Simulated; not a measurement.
# Atomic motion in the optical modes of MoS₂

A single layer of MoS₂ with a hexagonal cell, 3.1 Å from its lowest to its highest nuclei, a = 3.140 Å in the plane. Drawn are two of the zone-centre modes. The arrows give direction and relative size of each atom's displacement. Modes computed with PBEsol by linear response (a plane-wave cutoff of 420 eV and 12 × 12 × 1 k-points).

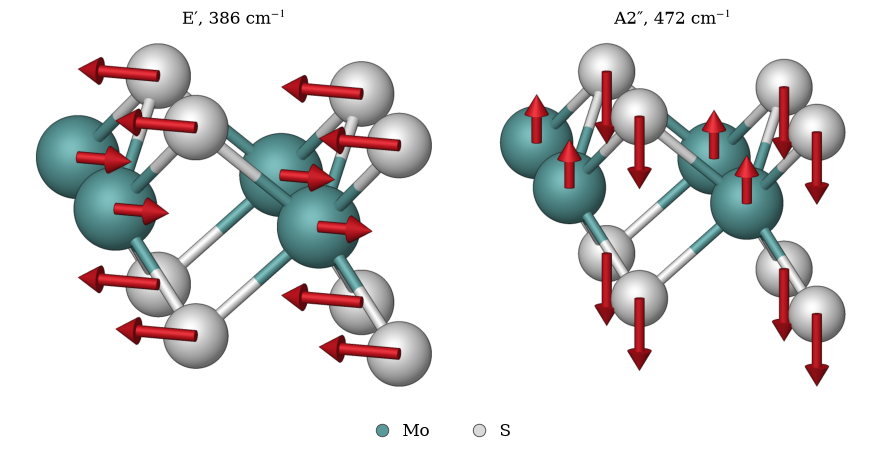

The E′ mode at 386 cm⁻¹ is twofold, so the motion can also point elsewhere; in it S has 60 % of the kinetic energy. It is active in infrared absorption and Raman scattering. The A2″ mode at 472 cm⁻¹: S has 60 % of the kinetic energy.

Measured cost: 3.1 min on 8 threads of Arm Neoverse V1, shared host (DFPT phonons and Raman tensors, PBEsol, MoS2, 3 atoms, k-mesh 12×12×1, cutoff 420 eV).
